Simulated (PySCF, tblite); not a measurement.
# C6H11GaN2: geometry, infrared bands and NMR shifts

Aim: predict the infrared bands and NMR shifts of C6H11GaN2 (`C#[C][Ga@H-]([N+]#CC)[N](C)C`).

Programs: tblite 0.8.0 and PySCF 2.14.0, with density-fitted response routines of our own. Each step states its level of theory. These are calculated values for one molecule in the gas phase, unless marked as measured. Atoms count from 0, in the outputs and in this text.

## Step 1: The starting structure

20 atoms, charge 0, multiplicity 1; geometry from: force field or distance geometry start.

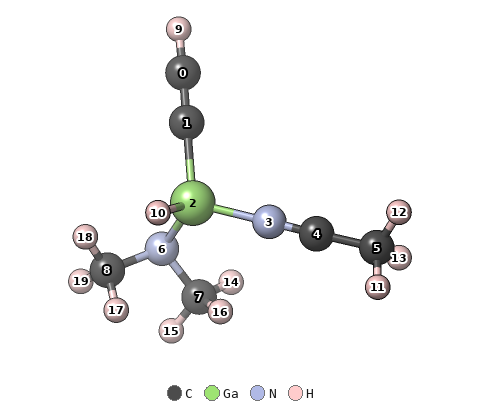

The starting geometry (carbon dark grey, gallium green, nitrogen light blue, hydrogen pink), atoms numbered.

## Step 2: Relaxing the molecule with GFN2-xTB

What the job is given:

```
{"job": {"kind": "relax", "xc": "GFN2-xTB", "basis": "xTB"}, "charge": 0, "multiplicity": 1}
C      0.158900     3.888300    -0.094500
C      0.004100     2.710300     0.133700
Ga    -0.224500     0.800800     0.547700
N      1.366300    -0.128000     0.188000
C      2.347500    -0.709600    -0.027400
C      3.600200    -1.417700    -0.320300
N     -1.663700     0.129600    -0.524900
C     -1.309500    -1.146100    -1.136300
C     -2.790700    -0.074300     0.368200
H      0.273900     4.924400    -0.279000
H     -0.561700     0.638500     2.090400
H      3.561100    -2.382500     0.217000
H      4.483300    -0.821000    -0.003500
H      3.670000    -1.665100    -1.418200
H     -0.777400    -0.927300    -2.061100
H     -2.269100    -1.684600    -1.329200
H     -0.636800    -1.716000    -0.445700
H     -2.684000    -1.092600     0.795900
H     -2.823800     0.740100     1.130600
H     -3.729000    -0.056600    -0.244100
```

Run with:

```console
$ OMP_NUM_THREADS=1 python probes_run.py task.json out
```

This one command runs all jobs of the session in turn.

Output:

```text
step      E/eV     max force
  0    -689.76674    2.048
  1    -689.94064    1.479
  2    -690.05680    4.017
  3    -690.09830    3.599
  4    -690.16673    0.593
  5    -690.19119    1.051
  6    -690.24404    1.561
  7    -690.27093    0.679
  8    -690.30349    0.708
  9    -690.32268    0.847
 10    -690.34767    0.480
 11    -690.36009    0.312
 12    -690.37439    0.430
 13    -690.38873    0.574
 14    -690.40279    0.445
 15    -690.41442    0.262
 16    -690.42530    0.287
 17    -690.43686    0.465
 18    -690.44803    0.384
 19    -690.45698    0.235
 20    -690.46468    0.244
 21    -690.47247    0.401
 22    -690.48090    0.382
 23    -690.48902    0.338
 24    -690.49497    0.185
 25    -690.49888    0.216
 26    -690.50214    0.191
 27    -690.50532    0.165
 28    -690.50806    0.135
 29    -690.51007    0.126
 30    -690.51171    0.118
 31    -690.51364    0.143
 32    -690.51682    0.190
 33    -690.52289    0.203
 34    -690.52765    0.185
 35    -690.53353    0.186
 36    -690.53966    0.257
 37    -690.54711    0.286
 38    -690.55438    0.275
 39    -690.55938    0.224
 40    -690.55833    0.321
 41    -690.56627    0.203
 42    -690.56981    0.218
 43    -690.57735    0.214
 44    -690.58226    0.136
 45    -690.58800    0.199
 46    -690.59054    0.269
 47    -690.59435    0.140
 48    -690.59629    0.115
 49    -690.60032    0.106
 50    -690.60191    0.089
 51    -690.60353    0.080
 52    -690.60466    0.072
 53    -690.60602    0.072
 54    -690.60730    0.092
 55    -690.60885    0.113
 56    -690.61053    0.089
 57    -690.61209    0.097
 58    -690.61411    0.116
 59    -690.61745    0.124
 60    -690.62079    0.133
 61    -690.62395    0.118
 62    -690.62537    0.158
 63    -690.62749    0.084
 64    -690.62879    0.078
 65    -690.63122    0.131
 66    -690.63311    0.126
 67    -690.63583    0.117
 68    -690.63834    0.112
 69    -690.64055    0.103
 70    -690.64280    0.117
 71    -690.64528    0.131
 72    -690.64714    0.114
 73    -690.64915    0.079
 74    -690.65039    0.066
 75    -690.65136    0.082
 76    -690.65247    0.097
 77    -690.65355    0.062
 78    -690.65452    0.064
 79    -690.65543    0.054
 80    -690.65631    0.059
 81    -690.65716    0.069
 82    -690.65794    0.055
 83    -690.65873    0.054
 84    -690.65961    0.056
 85    -690.66050    0.064
 86    -690.66117    0.049
 87    -690.66164    0.051
 88    -690.66214    0.045
 89    -690.66281    0.048
 90    -690.66360    0.065
 91    -690.66444    0.094
 92    -690.66545    0.109
 93    -690.66689    0.104
 94    -690.66881    0.127
 95    -690.67079    0.139
 96    -690.67233    0.096
 97    -690.67352    0.095
 98    -690.67481    0.093
 99    -690.67650    0.088
100    -690.67835    0.101
101    -690.67997    0.147
102    -690.68153    0.177
103    -690.68385    0.117
104    -690.68871    0.270
105    -690.69170    0.195
106    -690.69757    0.201
107    -690.70130    0.311
108    -690.70476    0.310
109    -690.70923    0.156
110    -690.71114    0.561
111    -690.71560    0.465
112    -690.71931    0.173
113    -690.72170    0.145
114    -690.72564    0.350
115    -690.72910    0.177
116    -690.73136    0.112
117    -690.73401    0.227
118    -690.73756    0.180
119    -690.74038    0.147
120    -690.74335    0.161
121    -690.74536    0.123
122    -690.74691    0.098
123    -690.74814    0.096
124    -690.74946    0.090
125    -690.75067    0.084
126    -690.75209    0.111
127    -690.75398    0.184
128    -690.75712    0.218
129    -690.76097    0.162
130    -690.76350    0.141
131    -690.76587    0.117
132    -690.76798    0.121
133    -690.77011    0.143
134    -690.77113    0.211
135    -690.77410    0.098
136    -690.77570    0.076
137    -690.77682    0.066
138    -690.77796    0.074
139    -690.77899    0.111
140    -690.78003    0.105
141    -690.78117    0.102
142    -690.78250    0.117
143    -690.78421    0.148
144    -690.78640    0.199
145    -690.78921    0.224
146    -690.79155    0.202
147    -690.79312    0.076
148    -690.79400    0.083
149    -690.79484    0.110
150    -690.79577    0.084
151    -690.79693    0.151
152    -690.79788    0.093
153    -690.79897    0.118
154    -690.80021    0.074
155    -690.80223    0.082
156    -690.80456    0.115
157    -690.80652    0.171
158    -690.80753    0.057
159    -690.80815    0.139
160    -690.80875    0.067
161    -690.80961    0.081
162    -690.81034    0.107
163    -690.81099    0.064
164    -690.81146    0.069
165    -690.81191    0.059
166    -690.81236    0.048
167    -690.81283    0.060
168    -690.81337    0.050
169    -690.81390    0.050
170    -690.81433    0.061
171    -690.81467    0.075
172    -690.81502    0.091
173    -690.81544    0.107
174    -690.81586    0.105
175    -690.81618    0.075
176    -690.81648    0.048
177    -690.81682    0.041
178    -690.81716    0.036
179    -690.81744    0.037
180    -690.81768    0.054
181    -690.81796    0.061
182    -690.81826    0.055
183    -690.81850    0.044
184    -690.81861    0.039
185    -690.81866    0.013
186    -690.81869    0.009
```

The steps of the relaxation: (not every step is listed)

```csv
step,energy from step 0 (eV),largest force (eV/Å)
0,0.0000,2.0484
1,-0.1739,1.4794
2,-0.2901,4.0169
3,-0.3316,3.5989
4,-0.4000,0.5926
5,-0.4244,1.0509
6,-0.4773,1.5608
7,-0.5042,0.6793
8,-0.5367,0.7076
25,-0.7321,0.2155
42,-0.8031,0.2182
59,-0.8507,0.1238
76,-0.8857,0.0974
93,-0.9001,0.1042
110,-0.9444,0.5607
127,-0.9872,0.1843
144,-1.0197,0.1985
161,-1.0429,0.0810
178,-1.0504,0.0361
181,-1.0512,0.0609
182,-1.0515,0.0546
183,-1.0518,0.0439
184,-1.0519,0.0391
185,-1.0519,0.0126
186,-1.0519,0.0090
```

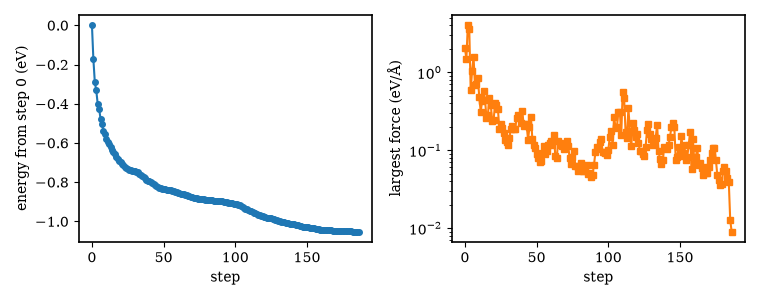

Energy and largest force along the relaxation.

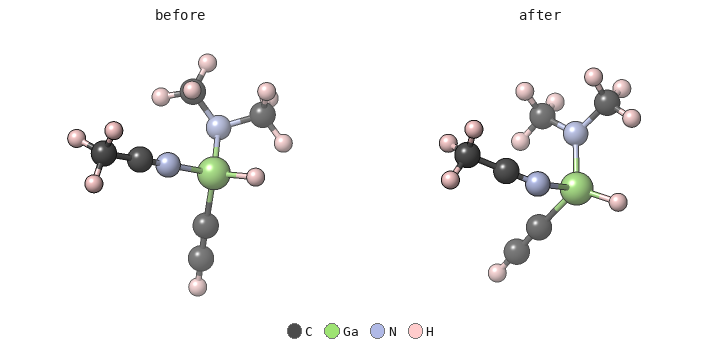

The geometry before (left) and after (right).

Close pairs (by a distance rule), those that changed most:

```csv
bond,before (Å),after (Å),change (Å)
Ga2–N3,1.877,2.098,+0.221
Ga2–N6,1.916,1.846,-0.070
Ga2–H10,1.587,1.530,-0.058
C4–C5,1.468,1.426,-0.042
C5–H13,1.128,1.090,-0.037
C8–H18,1.116,1.094,-0.022
C8–H19,1.121,1.099,-0.022
C5–H12,1.112,1.090,-0.022
```

The next job starts from the end point, and lists it.

## Step 3: Infrared spectrum with GFN2-xTB

What the job is given:

```
{"job": {"kind": "ir", "xc": "GFN2-xTB", "basis": "xTB"}, "charge": 0, "multiplicity": 1}
C      0.734185     3.440696    -0.946040
C      0.305046     2.551708    -0.249562
Ga    -0.439544     1.156313     0.898447
N      1.369376     0.107268     1.064691
C      2.131498    -0.544075     0.500692
C      3.082418    -1.357637    -0.183209
N     -1.489239    -0.087489     0.027468
C     -1.485636    -0.297680    -1.401356
C     -2.348642    -1.015014     0.728158
H      1.115297     4.215468    -1.553561
H     -0.774301     1.366435     2.376453
H      3.034124    -2.377317     0.198567
H      4.086827    -0.962128    -0.031100
H      2.852345    -1.359434    -1.249046
H     -0.850310     0.460169    -1.867580
H     -2.497154    -0.212677    -1.821387
H     -1.098721    -1.293870    -1.666373
H     -2.020459    -2.056480     0.593777
H     -2.326688    -0.779752     1.796091
H     -3.385571    -0.943826     0.372136
```

Output:

```text
mode    cm-1     km/mol
  1     -35.0      0.02
  2      26.0      3.68
  3      31.5      1.78
  4      50.2      1.54
  5      66.9      0.24
  6      96.5      1.64
  7     111.1      2.90
  8     166.5      6.69
  9     173.5      2.96
 10     204.9     14.78
 11     221.7     25.73
 12     246.9     28.68
 13     251.9      2.24
 14     276.2      5.83
 15     297.9     14.29
 16     365.6      0.87
 17     372.6      1.73
 18     442.0     39.91
 19     498.4    102.79
 20     505.9     44.60
 21     579.4    154.77
 22     672.0     29.57
 23     675.1     41.74
 24     969.5     62.60
 25     984.7     14.46
 26     989.5     21.15
 27    1001.8     42.53
 28    1051.9      0.70
 29    1093.6      0.06
 30    1123.7      0.56
 31    1185.8     45.14
 32    1240.3     10.53
 33    1358.0     37.43
 34    1397.3     17.09
 35    1400.0     17.08
 36    1409.6      3.23
 37    1415.7      8.67
 38    1467.8      1.17
 39    1474.1      4.26
 40    1504.2      9.28
 41    1511.1      3.86
 42    1801.2    307.79
 43    2142.1     20.13
 44    2332.4    179.59
 45    2828.8     84.11
 46    2839.5    105.61
 47    2880.0     24.21
 48    2886.1    236.33
 49    2943.1     33.65
 50    2950.6     35.80
 51    3007.1      0.04
 52    3010.8      0.63
 53    3015.8      0.66
 54    3311.0      8.31
```

The strongest bands and the atoms that carry them (share of the mass-weighted mode):

```csv
cm⁻¹,km/mol,atoms
498,102.8,H10 91 %
579,154.8,H10 93 %
970,62.6,"N6 23 %, C8 23 %, C7 22 %, H18 15 %"
1801,307.8,H10 98 %
2332,179.6,"C4 61 %, N3 37 %"
2829,84.1,"H16 79 %, H15 13 %"
2840,105.6,"H17 71 %, H19 20 %"
2886,236.3,"H19 41 %, H15 33 %, H17 14 %"
```

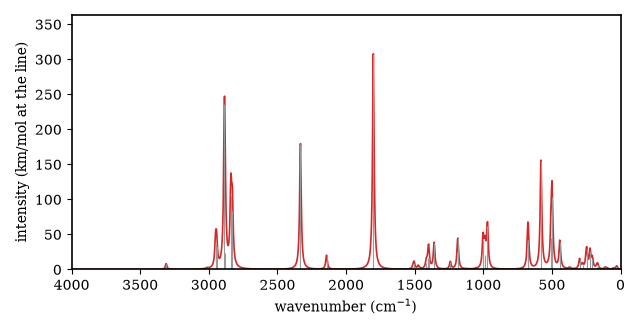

The infrared spectrum from these modes, unscaled. Lines are broadened to a width of 14 cm⁻¹ (Lorentzian).

## Step 4: Shielding tensors: PBE0/pcSseg-1

Settings changed since step 3:

```diff
@@ -1,2 +1,2 @@
-{"job": {"kind": "ir", "xc": "GFN2-xTB", "basis": "xTB"}, "charge": 0, "multiplicity": 1}
+{"job": {"kind": "nmr", "xc": "PBE0", "basis": "pcSseg-1"}, "charge": 0, "multiplicity": 1}
 C      0.734185     3.440696    -0.946040
```

Method: GIAO PBE0/pcSseg-1 NMR shielding, non-relativistic, gas phase.

Output:

```text
coarse grid: 75928 points
cycle   1  E = -2268.4692988431  dE =  3.618e-01  |g| = 1.114e+00  |ddm| = 4.182e+00
cycle   2  E = -2268.2362557445  dE =  2.330e-01  |g| = 1.557e+00  |ddm| = 1.846e+00
cycle   3  E = -2268.5955516782  dE = -3.593e-01  |g| = 3.894e-01  |ddm| = 1.289e+00
cycle   4  E = -2268.6255421861  dE = -2.999e-02  |g| = 1.120e-01  |ddm| = 2.842e-01
cycle   5  E = -2268.6273385368  dE = -1.796e-03  |g| = 5.079e-02  |ddm| = 9.975e-02
cycle   6  E = -2268.6279084000  dE = -5.699e-04  |g| = 9.130e-03  |ddm| = 4.249e-02
cycle   7  E = -2268.6279231295  dE = -1.473e-05  |g| = 2.731e-03  |ddm| = 9.070e-03
cycle   8  E = -2268.6279243451  dE = -1.216e-06  |g| = 1.670e-03  |ddm| = 2.734e-03
final grid: 161616 points
cycle   9  E = -2268.6279529914  dE =  2.628e-06  |g| = 3.687e-03  |ddm| = 4.537e-03
cycle  10  E = -2268.6279392557  dE =  1.374e-05  |g| = 8.255e-03  |ddm| = 7.631e-03
cycle  11  E = -2268.6279563911  dE = -1.714e-05  |g| = 2.594e-04  |ddm| = 5.261e-03
cycle  12  E = -2268.6279564049  dE = -1.378e-08  |g| = 5.401e-05  |ddm| = 1.855e-04
cycle  13  E = -2268.6279564055  dE = -6.175e-10  |g| = 1.689e-05  |ddm| = 4.957e-05
converged SCF energy = -2268.6279564055

GIAO shielding tensors (ppm)
atom      isotropic    diamagn.    paramagn.     s11        s22        s33       span
  0 C       88.142     262.483    -174.340     -0.677      5.153    259.951    260.629
  1 C       86.811     264.848    -178.036    -17.051    -12.286    289.771    306.821
  2 Ga    1497.996    2639.995   -1141.999   1330.338   1520.712   1642.938    312.600
  3 N       11.046     339.834    -328.788   -151.935   -140.294    325.368    477.303
  4 C       53.579     272.219    -218.640    -53.488    -46.029    260.254    313.741
  5 C      185.728     250.938     -65.210    177.326    178.065    201.795     24.469
  6 N      216.542     330.975    -114.433    171.501    222.870    255.256     83.755
  7 C      142.052     247.420    -105.367    116.626    126.516    183.015     66.389
  8 C      140.881     243.623    -102.743    115.490    123.483    183.669     68.179
  9 H       30.199      34.293      -4.094     24.677     24.743     41.178     16.501
 10 H       27.975      29.380      -1.406     21.902     22.407     39.614     17.712
 11 H       29.425      27.742       1.683     24.498     27.197     36.582     12.084
 12 H       29.399      25.268       4.131     24.366     26.958     36.873     12.507
 13 H       29.223      31.044      -1.821     24.044     28.322     35.302     11.258
 14 H       27.962      33.106      -5.144     22.642     28.458     32.787     10.145
 15 H       28.961      30.060      -1.098     24.495     26.267     36.122     11.627
 16 H       29.198      33.058      -3.859     24.462     27.460     35.673     11.211
 17 H       29.076      30.599      -1.524     24.021     27.269     35.938     11.918
 18 H       28.379      29.878      -1.500     23.352     27.183     34.602     11.250
 19 H       28.983      28.249       0.734     24.111     26.426     36.412     12.301
```

Wall time 2.3 min (1 thread of Arm Neoverse N1, shared host); peak memory 1.1 GiB.

Shifts follow as δ = σ(reference) − σ, with reference shieldings (ppm) from runs at the same level and on the same kind of geometry: ¹H TMS 31.72, ¹³C TMS 186.9, ¹⁵N NH3 267.7. The references are single molecules in the gas phase, so shifts against H2O, NH3, PH3, H3PO4 or CFCl3 are not on the usual liquid scales and can be off by tens of ppm. Atoms listed in one row are averaged.

```csv
atoms,environment,σ (ppm),δ (ppm)
C4,nitrilium-type carbon,53.6,133.3
C1,alkyne carbon,86.8,100.1
C0,terminal alkyne carbon,88.1,98.8
"C7, C8",methyl carbon bonded to N,141.5,45.5
C5,methyl carbon α to a nitrile,185.7,1.2
H10,"hydrogen on a Ga bonded to C, 2 N",27.97,3.74
"H14, H15, H16, H17, H18, H19",hydrogen on a methyl carbon bonded to N,28.76,2.96
"H11, H12, H13",hydrogen on a methyl carbon α to a nitrile,29.35,2.37
H9,hydrogen on a terminal alkyne carbon,30.20,1.52
Ga2,"Ga bonded to C, 2 N, H",1498,–
N3,donor nitrogen of a Lewis adduct,11.0,256.7
N6,"nitrogen bonded to 2 C, Ga",216.5,51.2
```

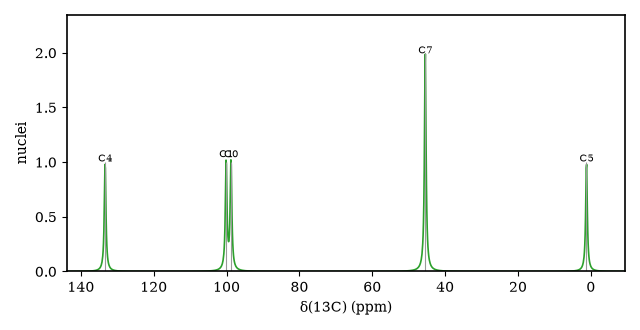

¹³C lines at the computed shifts, without couplings. Lines are broadened to a width of 0.53 ppm (Lorentzian).

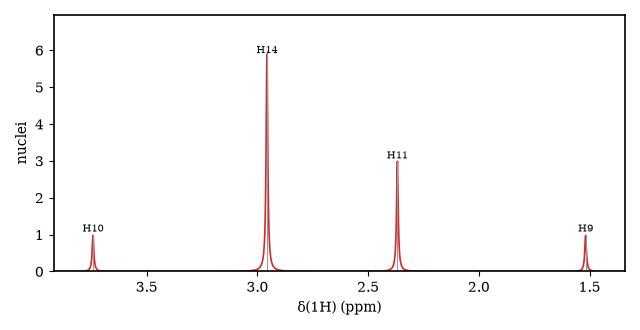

¹H lines at the computed shifts, without couplings. Lines are broadened to a width of 0.01 ppm (Lorentzian).

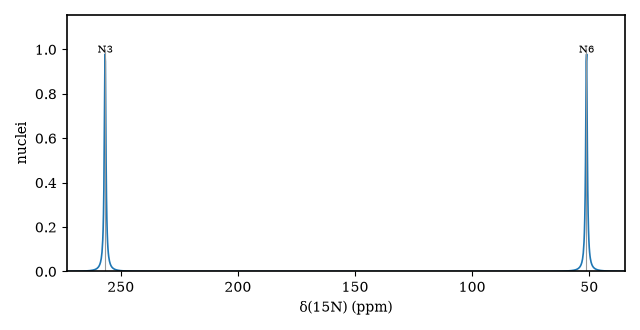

¹⁵N lines at the computed shifts, without couplings. Lines are broadened to a width of 0.82 ppm (Lorentzian).

Charges from the same density, by scheme (e):

```csv
atoms,Mulliken,IAO,Hirshfeld,ESP fit
C0,-0.30,-0.25,-0.14,-0.37
C1,-0.23,-0.30,-0.21,-0.25
Ga2,0.98,0.61,0.37,0.57
N3,-0.46,-0.16,-0.11,-0.36
C4,0.21,0.25,0.18,0.49
C5,-0.19,-0.46,-0.06,-0.58
N6,-0.91,-0.48,-0.22,-0.18
"C7, C8",-0.06,-0.29,-0.09,-0.36
```

IAO charges:

C0 -0.25; C1 -0.30; Ga2 0.61; N3 -0.16; C4 0.25; C5 -0.46; N6 -0.48; C7 -0.29; C8 -0.28; H9 0.19; H10 -0.17; H11 0.20; H12 0.20; H13 0.21; H14 0.14; H15 0.12; H16 0.10; H17 0.11; H18 0.14; H19 0.12

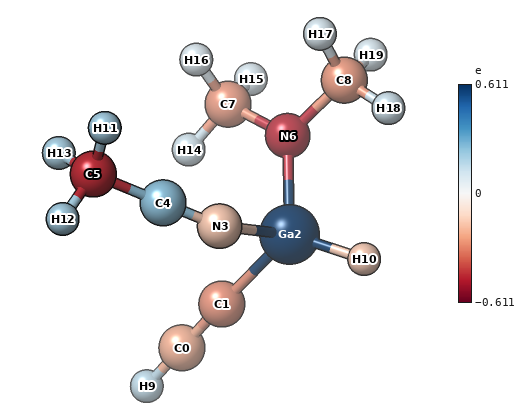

IAO charges, as colours on the atoms.

Mayer bond orders: C0–C1 2.66, C1–Ga2 0.70, Ga2–N3 0.21, N3–C4 2.77, C4–C5 1.07, Ga2–N6 0.78, N6–C7 0.99, N6–C8 0.99.

Orbitals, density, ELF and potential are computed afterwards from the orbital file.

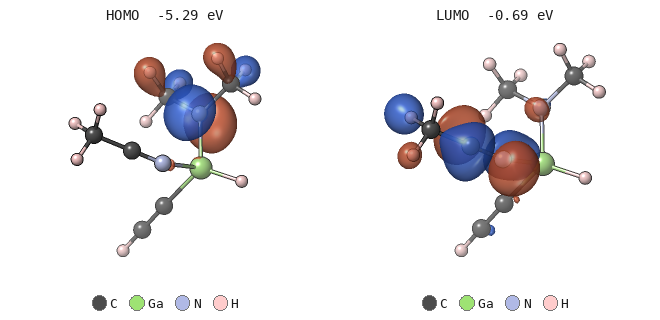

Frontier orbitals at PBE0/pcSseg-1; each surface holds 70 % of the orbital's density, blue and red mark the sign.

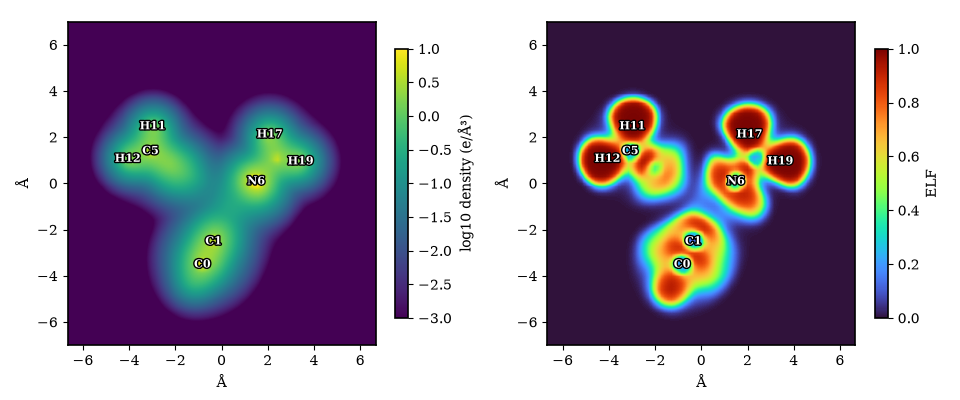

Density (left) and ELF (right) in a plane through or near 8 of the atoms.

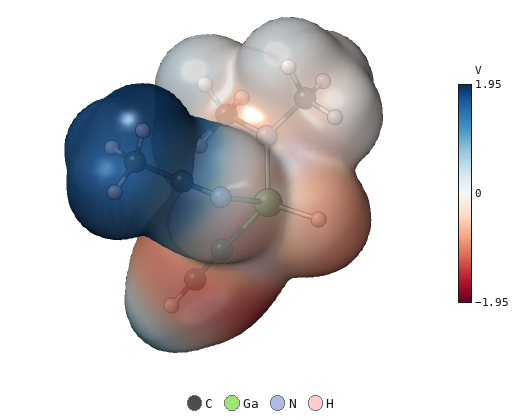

The potential that a unit positive charge feels on the 0.002 e/bohr³ surface, from -1.47 V near C1 to 1.95 V near H11.

## Step 5: What came out

| quantity | value |
| --- | --- |
| strongest single infrared mode (GFN2-xTB) | 1801 cm⁻¹, 308 km/mol |
| zero-point energy (GFN2-xTB) | 92.7 kcal/mol |
| ¹³C shifts against TMS (PBE0/pcSseg-1, means over atoms taken as alike) | 133.3, 100.1, 98.8, 45.5, 1.2 ppm |
| ¹H shifts against TMS (PBE0/pcSseg-1, means over atoms taken as alike) | 3.74, 2.96, 2.37, 1.52 ppm |
| ¹⁵N shifts against NH3 (PBE0/pcSseg-1) | 256.7, 51.2 ppm |
| shieldings of Ga (PBE0/pcSseg-1) | Ga2 1498.0 ppm |
| surface potential, least and greatest | -1.47 V and 1.95 V |

**Reading.** The optimisation took 186 steps and gained 1.052 eV; among the close pairs (by a distance rule), Ga2–N3 changed most, from 1.877 to 2.098 Å. The lowest mode is imaginary (35i cm⁻¹), so the xTB geometry is not a minimum. The strongest single mode, at 1801 cm⁻¹, moves mainly H10. Unscaled tight-binding wavenumbers are off by several per cent, some by more. Its intensities can rank the bands wrongly. At PBE0/pcSseg-1: Shielding is most anisotropic at N3 (span 477 ppm, paramagnetic term -329 ppm). By nearest atom (PBE0/pcSseg-1), the HOMO sits on N6 65 %; 4 H atoms about 6 % each and the LUMO on C4 39 %; N3 30 %. Spin-orbit coupling is left out, which matters for shieldings and couplings at and beside the heavy atoms.
